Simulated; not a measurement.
# Ge3As2: a trial structure relaxed, part 3 of 3

Aim: relax Ge3As2 from this start, anti-corundum type (R-3c, No. 167), and see where it ends.

DFT PBE, scalar-relativistic, plane waves, PAW. The steps go on from the part before.

## Step 4: The relaxation

input.yaml

```yaml
crystal:
  lattice:
    - [3.4261244944, 1.9780738991, 5.8685129647]
    - [-3.4261244944, 1.9780738991, 5.8685129647]
    - [0.0, -3.9561477983, 5.8685129647]
  atoms:
    - { symbol: Ge, position: [0.5149187286, 0.9850812714, 0.25] }
    - { symbol: Ge, position: [0.25, 0.5149187286, 0.9850812714] }
    - { symbol: Ge, position: [0.9850812714, 0.25, 0.5149187286] }
    - { symbol: Ge, position: [0.4850812714, 0.0149187286, 0.75] }
    - { symbol: Ge, position: [0.75, 0.4850812714, 0.0149187286] }
    - { symbol: Ge, position: [0.0149187286, 0.75, 0.4850812714] }
    - { symbol: As, position: [0.3642793148, 0.3642793148, 0.3642793148] }
    - { symbol: As, position: [0.1357206852, 0.1357206852, 0.1357206852] }
    - { symbol: As, position: [0.6357206852, 0.6357206852, 0.6357206852] }
    - { symbol: As, position: [0.8642793148, 0.8642793148, 0.8642793148] }
basis:
  ecutwfc: 420
kpoints:
  mp_grid: { grid: [6, 6, 6] }
hamiltonian:
  xc: pbe
scf:
  occupations: { method: gaussian, width: 0.1 }
output:
  forces: true
  stress: true
  eigenvalues: true
relax:
  adjacent_minimum: "off"
  f_tol: 0.01
  max_steps: 80
  cell: { stress_tol: 0.05 }
```

Launch:

```
$ dft run input.yaml --threads 1 --pin off --max-ram 2560MiB --backend cpu --events-out ev --progress --plain --runs-dir out
```

Standard output:

```text
Warning: RAYON_NUM_THREADS=1 ignored (pool sized by the plan → 1); use --threads N
Engine: dft, aarch64-unknown-linux-gnu
Pseudopotentials: kind: paw
Pseudopotential: Ge, paw, valence charge 14, recommended cutoff 420 eV (normal), Ge.paw
Pseudopotential: As, paw, valence charge 15, recommended cutoff 420 eV (normal), As.paw
Functional definition: PBE
  parameter kappa = 0.804
  parameter beta = 0.06672455060314922
  exchange = pbe_x(kappa = kappa, mu = beta*pi^2/3)
  correlation = pbe_c(beta = beta)
Crystal: 10 atoms, lattice volume = 238.630 Å³
Basis set: ecut = 420 eV, 4711 PW (Γ), exchange–correlation on 96×96×96 points (8 copies of the dense FFT grid, shifted against one another)
Bands: 87, of which v1, the nominal top of the filled ones, is band 72 counted from 1 (71 counted from 0)
Symmetry: 12 space group operations
Space group: R-3c (ITA 167), of the structure as read, at distance tolerance 6.2e-5 Å
k-points: 32 of 216
Non-local potential: Ge, projectors of the file, l = 0: 2, l = 1: 2, l = 2: 3, l = 3: 1
Non-local potential: As, projectors of the file, l = 0: 2, l = 1: 2, l = 2: 3, l = 3: 1
PAW form: soft (Blöchl's): semilocal exchange-correlation on the pseudo side does not see the compensation charge
PAW one-centre angular grid: Ge, 590 points (default); XC on 64 Gauss nodes
PAW one-centre angular grid: As, 590 points (default); XC on 64 Gauss nodes
Initial density: superposition of atomic densities (neutral atoms: chi_scale 0, normalization atom), corrected by the library's trained network
Initial wavefunctions: pseudopotential atomic-orbital guess
Functional: x = pbe(κ = 0.804, μ = 0.2195149727645171), c = pbe(β = 0.06672455060314922)
SCF iter   1: F=—  HF=-45191.527285 eV  |F-HF|=—  |Δ(HF+E_count)|=         —  Δρ=1.55e-3  dr2=4.56e-3  ethr=1.77e-3  ⟨swp⟩=5.4  Hψ=9654  notcnv=0  defer=9
preconditioner: auto → LDOS  [metal: Δε(μ)=0.037 eV  Ē_g=19.428 eV  σ=0.100 eV  W_gap=0.20  n_scr=58 (ndim 8)  ℏωp=24.5 eV  f_vac=0.046  D(μ)=3.39/eV (n_scr^D=14)  β→1.0]
SCF iter   2: F=—  HF=-45191.527963 eV  |F-HF|=—  |Δ(HF+E_count)|=   6.78e-4  Δρ=6.45e-4  dr2=6.84e-4  ethr=3.17e-6  ⟨swp⟩=2.0  Hψ=5503  notcnv=0  defer=18
SCF iter   3: F=—  HF=-45191.527660 eV  |F-HF|=—  |Δ(HF+E_count)|=   3.04e-4  Δρ=2.75e-4  dr2=2.08e-4  ethr=4.75e-7  ⟨swp⟩=2.0  Hψ=4831  notcnv=0  defer=18
SCF iter   4: F=—  HF=-45191.527504 eV  |F-HF|=—  |Δ(HF+E_count)|=   1.55e-4  Δρ=1.12e-4  dr2=3.09e-5  ethr=1.45e-7  ⟨swp⟩=2.0  Hψ=4187  notcnv=0  defer=18
SCF iter   5: F=—  HF=-45191.527427 eV  |F-HF|=—  |Δ(HF+E_count)|=   7.77e-5  Δρ=3.45e-5  dr2=2.95e-6  ethr=2.15e-8  ⟨swp⟩=2.0  Hψ=4828  notcnv=0  defer=18
SCF iter   6: F=-45191.527425 eV  HF=-45191.527425 eV  |F-HF|=9.92e-8  |Δ(HF+E_count)|=   2.04e-6  Δρ=6.73e-6  dr2=8.20e-8  ethr=6.94e-11  ⟨swp⟩=7.3  Hψ=14009  notcnv=0
SCF 1 converged in 6 iterations: F = -45191.527425 eV  dr2 = 8.20e-8
relax step   1: F+E_penalty+E_count = -45191.52742466 eV  Δ(F+E_penalty+E_count) = +0.000e0 eV  max|allowed force component| = 1.011e-1 eV/Å  Δτ_max = 0.0000 Å  P = +0.060 GPa  Ω = 238.630 Å³  (6 SCF iters, dr2 threshold 1.00e-7 eV, accepted)
[... from here on, the SCF cycles and remarks between the steps are left out ...]
relax step   2: F+E_penalty+E_count = -45191.57994082 eV  Δ(F+E_penalty+E_count) = -5.252e-2 eV  max|allowed force component| = 3.782e-2 eV/Å  Δτ_max = 0.0655 Å  P = +0.031 GPa  Ω = 236.406 Å³  energy of the carried Pulay correction = +3.102e-4 eV  (5 SCF iters, dr2 threshold 9.24e-7 eV, accepted)
relax step   3: F+E_penalty+E_count = -45191.62916509 eV  Δ(F+E_penalty+E_count) = -4.922e-2 eV  max|allowed force component| = 6.384e-2 eV/Å  Δτ_max = 0.0572 Å  P = -0.210 GPa  Ω = 233.544 Å³  energy of the carried Pulay correction = +7.136e-4 eV  (6 SCF iters, dr2 threshold 9.87e-7 eV, accepted)
relax step   4: F+E_penalty+E_count = -45191.64028169 eV  Δ(F+E_penalty+E_count) = -1.112e-2 eV  max|allowed force component| = 7.211e-2 eV/Å  Δτ_max = 0.1196 Å  P = +0.565 GPa  Ω = 226.077 Å³  energy of the carried Pulay correction = +1.790e-3 eV  (7 SCF iters, dr2 threshold 2.55e-7 eV, accepted)
relax step   5: F+E_penalty+E_count = -45191.61587618 eV  Δ(F+E_penalty+E_count) = +2.441e-2 eV  max|allowed force component| = 2.197e-1 eV/Å  Δτ_max = 0.0484 Å  P = -1.009 GPa  Ω = 230.991 Å³  energy of the carried Pulay correction = +1.078e-3 eV  (6 SCF iters, dr2 threshold 1.00e-6 eV, rejected (line search))
relax step   6: F+E_penalty+E_count = -45191.64709657 eV  Δ(F+E_penalty+E_count) = -6.815e-3 eV  max|allowed force component| = 9.896e-3 eV/Å  Δτ_max = 0.0065 Å  P = +0.053 GPa  Ω = 228.047 Å³  energy of the carried Pulay correction = +1.502e-3 eV  (11 SCF iters, accepted)
relax step   7: F+E_penalty+E_count = -45191.64848632 eV  Δ(F+E_penalty+E_count) = -1.390e-3 eV  max|allowed force component| = 4.568e-3 eV/Å  Δτ_max = 0.0252 Å  P = +0.057 GPa  Ω = 229.156 Å³  energy of the carried Pulay correction = +1.342e-3 eV  (7 SCF iters, dr2 threshold 5.97e-8 eV, accepted)
relax step   8: F+E_penalty+E_count = -45191.64844062 eV  Δ(F+E_penalty+E_count) = +4.570e-5 eV  max|allowed force component| = 2.792e-3 eV/Å  Δτ_max = 0.0015 Å  P = -0.050 GPa  Ω = 229.634 Å³  energy of the carried Pulay correction = +1.273e-3 eV  (6 SCF iters, dr2 threshold 1.38e-8 eV, accepted)
relax step   9: F+E_penalty+E_count = -45191.64853959 eV  Δ(F+E_penalty+E_count) = -9.897e-5 eV  max|allowed force component| = 6.333e-4 eV/Å  Δτ_max = 0.0010 Å  P = +0.001 GPa  Ω = 229.375 Å³  energy of the carried Pulay correction = +1.310e-3 eV  (5 SCF iters, dr2 threshold 9.39e-9 eV, accepted)
relax step  10: F+E_penalty+E_count = -45191.64771587 eV  Δ(F+E_penalty+E_count) = +8.237e-4 eV  max|allowed force component| = 5.217e-4 eV/Å  Δτ_max = 0.0000 Å  P = +0.007 GPa  Ω = 229.375 Å³  stress off target by 1.17e-2 GPa  SCF on the basis re-selected at this cell (its energy is not comparable with the rows above)  (10 SCF iters)
basis re-selected at this cell: Δ(F+E_penalty+E_count) = +8.237e-4 eV, ΔP = +0.006 GPa vs the last step (what re-selecting the basis moved, of the pressure what is left beyond the Pulay correction that the steps carried, after the strain that the cell walked since its last selection, with what the two solves' SCF thresholds leave and, on support functions, any second-order correction that the steps lacked; it is no measure of the basis error at this ecutwfc). The dense FFT grid was sized anew with the basis: this SCF ran on 45×45×45 points, the steps before it on 48×48×48, so part of this shift can come from that change (see relax.cell in the input reference). This SCF's stress stands 1.17e-2 GPa from its target on what of the cell is left free (relax.cell.stress_tol is 5.00e-2 GPa) and its largest allowed force component is 5.22e-4 eV/Å (relax.f_tol is 1.00e-2 eV/Å): within both
SCF converged after 10 iterations
Free energy (F): -45191.647716 eV
Harris-Foulkes:  -45191.647716 eV  (|F-HF|=0.00e0)
Internal energy: -45191.625036 eV  (E = F + TS)
E sigma→0 (E₀):  -45191.636376 eV
Entropy (-TS):   -0.022680 eV (-2.268 meV/atom)
Fermi energy:    9.007056 eV
--- Per-component energies (eV) ---
  E_band       = -1884.801207
  E_kinetic    = 1065.294759
  E_local      = -21460.996127  (includes V_loc(G=0)·N_el)
  E_nonlocal   = -195.571377
  E_hartree    = 10152.223209
  E_xc         = -767.074595
  E_vxc        = -699.043020  (∫ρ·V_xc dr)
  E_paw        = -19432.156120  (= ΣΔE_a)
  E_vpaw       = -898.933499  (= ΣTr[D̂ρ^β])
  E_aug_tail   = 0.001683  (compensation charges beyond the density's cutoff)
  E_ewald      = -14553.346468
  E_smearing   = -0.022680  (= −TS)
  E_closure    = -0.000000  (closes the sum)
  Σ components = -45191.647716   (vs F -45191.647716, Δ=0.00e0)
--- Forces (eV/Å), atoms counted from 1 ---
  atom   1  Ge     0.00052170     0.00000000     0.00000000
  atom   2  Ge    -0.00026085     0.00045180     0.00000000
  atom   3  Ge    -0.00026085    -0.00045180    -0.00000000
  atom   4  Ge    -0.00052170    -0.00000000    -0.00000000
  atom   5  Ge     0.00026085    -0.00045180    -0.00000000
  atom   6  Ge     0.00026085     0.00045180     0.00000000
  atom   7  As    -0.00000000    -0.00000000     0.00038957
  atom   8  As    -0.00000000     0.00000000    -0.00038957
  atom   9  As     0.00000000     0.00000000    -0.00038957
  atom  10  As     0.00000000    -0.00000000     0.00038957
  max |Σ_I F_I| component: 6.92e-18 eV/Å
--- Stress (GPa, compression-positive) ---
        0.011733      -0.000000       0.000000
       -0.000000       0.011733       0.000000
        0.000000       0.000000      -0.003554
  P = ⅓ Tr σ = 0.0066 GPa (0.066 kbar)
--- Band table (eV; the first three rows and the last of 32) ---
  k-point 0: bands = ["-26.9346", "-26.9346", "-26.9345", "-26.9345", "-26.9345", "-26.9345", "-26.9342", "-26.9342", "-26.9213", "-26.9213", "-26.9212", "-26.9212", "-26.9211", "-26.9211", "-26.9211", "-26.9211", "-26.9180", "-26.9174", "-26.9172", "-26.9163", "-15.9094", "-15.9083", "-15.9044", "-15.9044", "-15.9012", "-15.9012", "-15.8922", "-15.8906", "-15.8906", "-15.8885", "-15.8854", "-15.8796", "-15.8796", "-15.8740", "-15.8740", "-15.8739", "-15.8739", "-15.8713", "-15.8685", "-15.8671", "-15.8671", "-15.8647", "-15.8625", "-15.8625", "-15.8606", "-15.8601", "-15.8601", "-15.8571", "-15.8552", "-15.8552", "-4.5178", "-2.3882", "-2.2072", "-1.6698", "0.1196", "0.1196", "0.4209", "1.3589", "1.3589", "3.0821", "3.8130", "3.8130", "4.7774", "4.8797", "4.8797", "5.1875", "6.9955", "6.9955", "7.7471", "9.0353", "9.2598", "9.2598", "10.4576", "10.4576", "11.1284", "11.3142", "11.3142", "11.8166", "11.8166", "11.8418", "11.8418", "12.2260", "12.5792", "13.0216", "13.0328", "13.7270", "13.7270"]
[... 3 lines left out ...]
--- Relaxed structure (9 steps of the walk, 8 accepted, 1 SCFs on fresh bases) ---
  F+E_penalty+E_count = -45191.64771587 eV   max|allowed force component| = 5.217e-4 eV/Å   (the final SCF, on the basis selected at the relaxed cell)
  cell:  # Å, volume = 229.3751 Å³
    - [3.5465328330841452, 2.0475916858560264, 5.264385905335454]
    - [-3.5465328330841452, 2.0475916858560264, 5.264385905335454]
    - [1.9423098224007504e-33, -4.095183371756906, 5.264385905318008]
  atoms:
    - { symbol: Ge, position: [0.5095348243896983, 0.9904651756103018, 0.24999999999999994] }
    - { symbol: Ge, position: [0.2500000000000001, 0.5095348243896983, 0.9904651756103018] }
    - { symbol: Ge, position: [0.990465175610302, 0.2500000000000003, 0.5095348243896983] }
    - { symbol: Ge, position: [0.4904651756103018, 0.009534824389698326, 0.75] }
    - { symbol: Ge, position: [0.7500000000000002, 0.490465175610302, 0.009534824389698104] }
    - { symbol: Ge, position: [0.009534824389698493, 0.75, 0.4904651756103018] }
    - { symbol: As, position: [0.3765920855404165, 0.3765920855404165, 0.37659208554041645] }
    - { symbol: As, position: [0.12340791445958371, 0.12340791445958371, 0.12340791445958366] }
    - { symbol: As, position: [0.6234079144595838, 0.6234079144595838, 0.6234079144595835] }
    - { symbol: As, position: [0.8765920855404166, 0.8765920855404166, 0.8765920855404162] }
```

It took 8.6 min on 1 thread of Arm Neoverse V1, shared host; peak memory 0.8 GiB.

The steps of the relaxation:

| step | energy from step 1 (eV/cell) | largest force component (eV/Å) | pressure (GPa) | volume (Å³) |
| --- | --- | --- | --- | --- |
| 1 | 0.0000 | 0.1011 | 0.06 | 238.63 |
| 2 | -0.0525 | 0.0378 | 0.03 | 236.41 |
| 3 | -0.1017 | 0.0638 | -0.21 | 233.54 |
| 4 | -0.1129 | 0.0721 | 0.56 | 226.08 |
| 5 | -0.0885 | 0.2197 | -1.01 | 230.99 |
| 6 | -0.1197 | 0.0099 | 0.05 | 228.05 |
| 7 | -0.1211 | 0.0046 | 0.06 | 229.16 |
| 8 | -0.1210 | 0.0028 | -0.05 | 229.63 |
| 9 | -0.1211 | 0.0006 | 0.00 | 229.38 |
| 10 | -0.1203 | 0.0005 | 0.01 | 229.38 |

Step 1 is the start. Step 10 repeats the geometry before it on a plane-wave basis chosen anew for that cell, so its energy need not be comparable with the rows above. Step 5 was tried and not accepted.

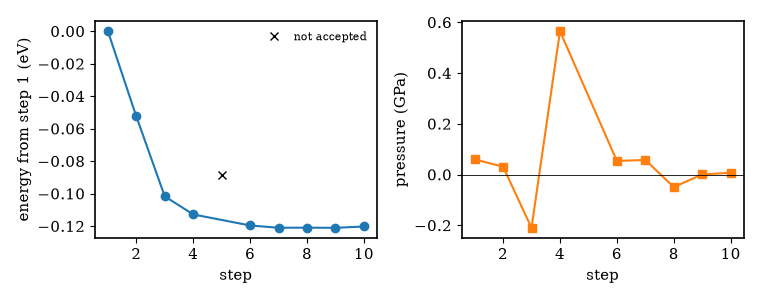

Energy and pressure along the relaxation.

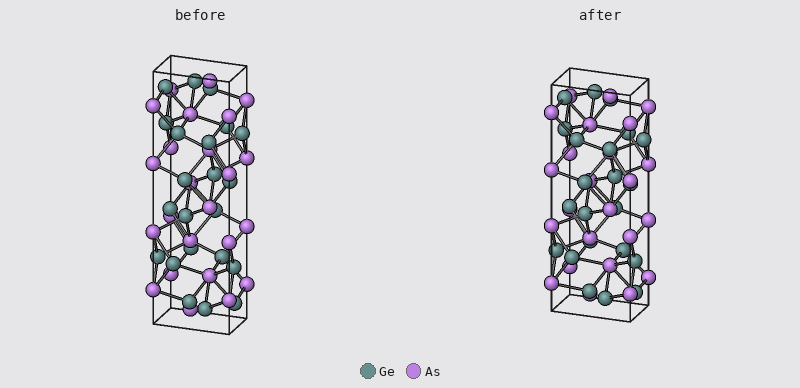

Before and after, at one scale.

Lengths and angles in the start's conventional setting:

|  | before | after | change |
| --- | --- | --- | --- |
| a (Å) | 6.852 | 7.093 | +3.5 % |
| b (Å) | 6.852 | 7.093 | +3.5 % |
| c (Å) | 17.606 | 15.793 | -10.3 % |
| volume (Å³/atom) | 23.86 | 22.94 | -3.9 % |
| shortest distance (Å) | 2.710 | 2.718 | +0.3 % |
| space group (0.01 Å) | R-3c | R-3c | same |

Forces and stress were held to the start's 12 operations: a distortion of lower symmetry was not tested.

## Step 5: Results

This closing draws on all 3 parts. Changes of volume or cell count from the first structure of part 1.

Formation energies count from the elements, computed with the same settings in runs not shown here.

```
                          quantity                                                                        value
               cell (conventional)  a = 7.093 Å, b = 7.093 Å, c = 15.793 Å, α = 90.00°, β = 90.00°, γ = 120.00°
                       space group                                                               R-3c (No. 167)
                            volume                                                                22.94 Å³/atom
                   gap on the mesh                                                                 none (metal)
formation energy from the elements                                                               +0.279 eV/atom
```

**Reading.** The space group stayed R-3c, and from the first guess the volume went from 19.31 to 22.94 Å³/atom. The formation energy of +0.28 eV/atom is positive, so the elements lie lower than this structure; another structure of the compound can lie lower.
